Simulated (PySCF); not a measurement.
**SbH2Cl (SMILES [H][Sb]([H])[Cl]) at 3 levels**

We compute a comparison of 3 runs (PBE/STO-3G, SVWN5/STO-3G, CCSDTQ/STO-3G) of SbH2Cl. The job is set up through a Python script.

The calculation is run with PySCF 2.14.0.

**1. The molecule**

SbH2Cl: 4 atoms, total charge 0, spin state singlet. SMILES: `[H][Sb]([H])[Cl]`. Geometry: a GFN2-xTB relaxation, a rough one for these elements and not checked as a minimum.

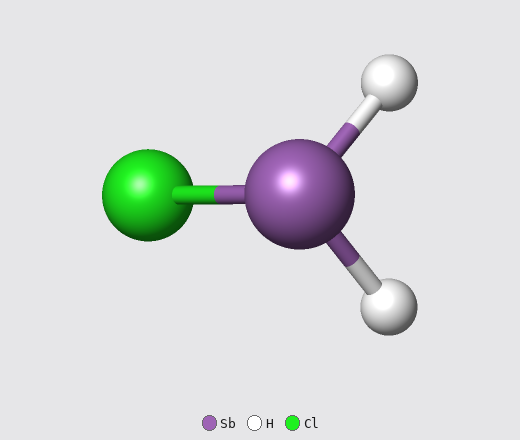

Viewed from a chosen angle; antimony purple, hydrogen white, chlorine green.

**2. The energy at PBE/STO-3G (run 1)**

The input, input.py:

```python
from pyscf import gto, dft

mol = gto.Mole()
mol.atom = 'Sb 0.057890 0.113810 0.814180; H 1.451710 0.120940 -0.163880; H -0.570030 1.338380 -0.188270; Cl -0.939570 -1.573130 -0.462030'
mol.max_memory = 1860
mol.basis = 'sto-3g'
mol.verbose = 3
mol.build()

mf = dft.RKS(mol, xc='pbe')
mf.conv_tol = 1e-10
mf.grids.level = 5
mf.kernel()
if not mf.converged:
    mf = mf.newton().run(mf.mo_coeff, mf.mo_occ)

etot = mf.e_tot
print('Final energy', etot)
```

Run with:

```console
OMP_NUM_THREADS=1 python input.py
```

Log:

```text
converged SCF energy = -6709.01918097204
Final energy -6709.0191809720445
```

It took 5.1 s on 1 thread of Arm Neoverse V1, shared host; peak memory 0.27 GiB.

**3. The energy at SVWN5/STO-3G (run 2)**

The input, geometry.xyz:

```xyz
4

Sb     0.057890     0.113810     0.814180
H      1.451710     0.120940    -0.163880
H     -0.570030     1.338380    -0.188270
Cl    -0.939570    -1.573130    -0.462030
```

The input, job.py:

```python
from pyscf import gto, dft

mol = gto.M(
    atom='geometry.xyz',
    basis='sto-3g',
    verbose=4,
    max_memory=1860,
)

myscf = dft.RKS(mol, xc='svwn')
myscf.conv_tol = 1e-10
myscf.grids.level = 5
myscf.kernel()
if not myscf.converged:
    myscf = myscf.newton().run(myscf.mo_coeff, myscf.mo_occ)

energy = myscf.e_tot
print('E = %.10f Eh' % energy)
```

Run with:

```console
OMP_NUM_THREADS=1 python job.py
```

Log:

```text
PySCF version 2.14.0

[... 70 lines left out ...]
converged SCF energy = -6702.42320997881
E = -6702.4232099788 Eh
```

Wall time 2.5 s (1 thread of Arm Neoverse V1, shared host); peak memory 0.16 GiB.

**4. The energy at CCSDTQ/STO-3G (run 3)**

The input, calc.py:

```python
from pyscf import gto, cc

molecule = gto.Mole()
molecule.atom = '''
Sb       0.057890       0.113810       0.814180
H        1.451710       0.120940      -0.163880
H       -0.570030       1.338380      -0.188270
Cl      -0.939570      -1.573130      -0.462030
'''
molecule.basis = 'sto-3g'
molecule.max_memory = 1860
molecule.charge = 0
molecule.verbose = 3
molecule.build()

calc0 = molecule.RHF()
calc0.conv_tol = 1e-10
calc0.kernel()
if not calc0.converged:
    calc0 = calc0.newton().run(calc0.mo_coeff, calc0.mo_occ)

mycc = cc.CCSDTQ(calc0, frozen=23)
mycc.kernel()
etot = mycc.e_tot
print('E = %.10f Eh' % etot)
```

Run with:

```console
OMP_NUM_THREADS=1 python calc.py
```

Log:

```text
converged SCF energy = -6707.13959481062
_make_eris_incore_RCCSDTQ
RCCSDTQ converged
E(RCCSDTQ) = -6707.194631768228   E_corr = -0.05503695761168084
E_corr(same-spin) = -0.000826516116035744
E_corr(oppo-spin) = -0.0542104414956451
E = -6707.1946317682 Eh
```

Run time: 14 s. Hardware: 1 thread of Arm Neoverse V1, shared host; peak memory 0.16 GiB.

**5. All runs side by side**

```csv
run,level,integration grid,frozen core orbitals,energy (Eh),dipole moment (D) of the reference,HOMO energy (eV),LUMO energy (eV),wall time
1,PBE/STO-3G,5,–,-6709.019181,2.47,-4.06,0.66,5.1 s
2,SVWN5/STO-3G,5,–,-6702.423210,2.53,-4.01,0.54,2.5 s
3,CCSDTQ/STO-3G,–,23,-6707.194632,3.00,-7.68,5.79,14 s
```

**6. What came out**

| quantity | value |
| --- | --- |
| run 3: total energy | -6707.19463 Eh |
| run 3: dipole moment (Hartree–Fock density) | 3.00 D |
| run 3: HOMO energy (Hartree–Fock orbitals) | -7.68 eV |
| run 3: LUMO energy (Hartree–Fock orbitals) | 5.79 eV |
| run 3: HOMO–LUMO gap (Hartree–Fock orbitals) | 13.47 eV |
| run 3: correlation energy (23 core orbitals frozen) | -55.0 mEh |
| run 3: T1 diagnostic | 0.005 |

**Reading.** Totals of different functionals can't be ranked against each other. In runs 1, 2, 3 the basis is minimal, so the values are rough. In runs 1, 2, 3 relativity is left out where basis or elements ask for it. All runs together took 22 s, the longest 14 s.
